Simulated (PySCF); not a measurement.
Spin–spin coupling calculation, with input and output: B2N2H6

System: B2N2H6.
Method: PBE0/pcJ-1 indirect spin-spin coupling, non-relativistic, gas phase (PySCF 2.14.0).

The geometry comes from this level: GFN2-xTB. It belongs to a series of runs on one base structure; here: PBE0/pcJ-1; conv 1e-08; aux def2-qzvpp-jkfit. Figures and captions count atoms from 1; the log counts them from 0 in places.

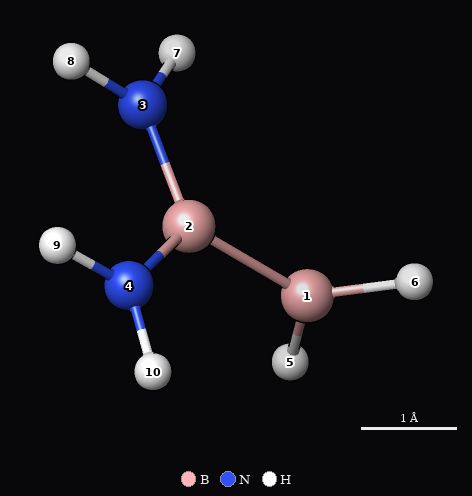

The structure (ball-and-stick view, seen at a tilt; atoms are numbered from 1 in the order of the input). Bond lengths as drawn: B–B 1.67 Å, B–H 1.17 Å, B–N 1.41 Å and H–N 1.00 to 1.01 Å.

### Input
```
{"job": {"kind": "j", "xc": "PBE0", "basis": "pcJ-1", "scf": {"conv": 1e-08, "aux": "def2-qzvpp-jkfit"}}, "charge": 0, "multiplicity": 1}
B      1.482450    -0.609959     0.141818
B     -0.054726     0.022882    -0.007923
N     -0.280362     1.410625    -0.145254
N     -1.204387    -0.797956    -0.003919
H      2.123967    -0.940763    -0.784506
H      2.007011    -0.757088     1.182053
H      0.450585     2.097326    -0.162099
H     -1.197690     1.813450    -0.237023
H     -2.139495    -0.437220    -0.091579
H     -1.178471    -1.796644     0.085904
```

The first line tells a small driver script what to run in PySCF; the rest is the geometry in Å.

Launch command:
```bash
OMP_NUM_THREADS=1 python <driver script> task.json out
```

### Output
```
final grid: 76632 points
cycle   1  E = -162.5994608809  dE =  2.456e-01  |g| = 5.012e-01  |ddm| = 2.407e+00
cycle   2  E = -162.5829095972  dE =  1.655e-02  |g| = 5.975e-01  |ddm| = 7.688e-01
cycle   3  E = -162.6580264382  dE = -7.512e-02  |g| = 4.660e-02  |ddm| = 3.954e-01
cycle   4  E = -162.6584522994  dE = -4.259e-04  |g| = 2.195e-02  |ddm| = 5.297e-02
cycle   5  E = -162.6585761230  dE = -1.238e-04  |g| = 1.578e-03  |ddm| = 1.857e-02
cycle   6  E = -162.6585768712  dE = -7.482e-07  |g| = 5.198e-04  |ddm| = 2.430e-03
cycle   7  E = -162.6585769526  dE = -8.138e-08  |g| = 7.920e-05  |ddm| = 5.485e-04
cycle   8  E = -162.6585769540  dE = -1.450e-09  |g| = 9.376e-06  |ddm| = 8.355e-05
converged SCF energy = -162.6585769540

Indirect spin-spin couplings (Hz)
  i      j    bonds     total        FC       PSO       DSO        SD
  0 B    1 B    1     78.107    78.105    -0.839     0.243     0.597
  0 B    2 N    2     -4.339    -4.355    -0.063     0.011     0.068
  0 B    3 N    2     -4.329    -4.346    -0.062     0.011     0.068
  0 B    4 H    1    109.083   110.916    -2.570     0.249     0.488
  0 B    5 H    1    109.057   110.890    -2.570     0.249     0.488
  0 B    6 H    3      2.430     2.302     0.174    -0.056     0.010
  0 B    7 H    3      7.365     7.365     0.667    -0.684     0.016
  0 B    8 H    3      7.353     7.353     0.667    -0.683     0.017
  0 B    9 H    3      2.429     2.302     0.174    -0.057     0.010
  1 B    2 N    1    -27.740   -29.788     2.307    -0.093    -0.165
  1 B    3 N    1    -27.755   -29.804     2.307    -0.093    -0.165
  1 B    4 H    2      2.197     2.121     0.065    -0.078     0.089
  1 B    5 H    2      2.178     2.102     0.064    -0.077     0.089
  1 B    6 H    2      4.130     5.106     0.000    -0.886    -0.091
  1 B    7 H    2     -1.964    -0.898    -0.031    -0.897    -0.138
  1 B    8 H    2     -1.956    -0.889    -0.031    -0.897    -0.138
  1 B    9 H    2      4.130     5.106     0.000    -0.886    -0.091
  2 N    3 N    2      0.984     0.873    -0.108    -0.004     0.222
  2 N    4 H    3     -0.089    -0.114    -0.071     0.072     0.024
  2 N    5 H    3     -0.073    -0.098    -0.071     0.071     0.025
  2 N    6 H    1    -83.042   -79.457    -2.944    -0.237    -0.403
  2 N    7 H    1    -80.056   -76.402    -3.002    -0.256    -0.397
  2 N    8 H    3     -3.810    -4.072     0.159     0.024     0.079
  2 N    9 H    3     -6.194    -6.228    -0.217     0.262    -0.012
  3 N    4 H    3     -0.073    -0.098    -0.071     0.071     0.025
  3 N    5 H    3     -0.086    -0.111    -0.071     0.072     0.024
  3 N    6 H    3     -6.191    -6.225    -0.217     0.263    -0.012
  3 N    7 H    3     -3.806    -4.068     0.159     0.024     0.079
  3 N    8 H    1    -80.047   -76.392    -3.002    -0.256    -0.397
  3 N    9 H    1    -83.048   -79.463    -2.944    -0.237    -0.403
  4 H    5 H    2     -8.864    -8.448     1.662    -2.078         -
  4 H    6 H    4     -0.372    -0.318     0.380    -0.434         -
  4 H    7 H    4     -0.671    -0.574     1.540    -1.637         -
  4 H    8 H    4     -0.688    -0.591     1.541    -1.637         -
  4 H    9 H    4     -0.374    -0.320     0.374    -0.428         -
  5 H    6 H    4     -0.374    -0.321     0.372    -0.426         -
  5 H    7 H    4     -0.687    -0.591     1.541    -1.638         -
  5 H    8 H    4     -0.673    -0.576     1.539    -1.636         -
  5 H    9 H    4     -0.372    -0.318     0.382    -0.436         -
  6 H    7 H    2     -2.818    -3.719     6.406    -5.505         -
  6 H    8 H    4     -0.267    -0.040     2.162    -2.389         -
  6 H    9 H    4      3.431     3.576     2.419    -2.564         -
  7 H    8 H    4      1.064     1.053    -1.436     1.447         -
  7 H    9 H    4     -0.269    -0.042     2.162    -2.390         -
  8 H    9 H    2     -2.818    -3.719     6.406    -5.505         -
```

### Key numbers

| quantity | value |
| --- | --- |
| outcome | converged |
| total energy | −162.658577 hartree |
| HOMO | −6.67 eV |
| LUMO | −1.52 eV |
| dipole moment | 1.59 D |
| hardware | 1 CPU thread, shared host |
| wall time | 25 s |
| peak memory | 0.63 GiB |

Settings chosen away from the usual ones: PBE0/pcJ-1; conv 1e-08; aux def2-qzvpp-jkfit.

Hardware: one thread of Intel Xeon at 2.5 GHz. The machine was shared with other jobs.
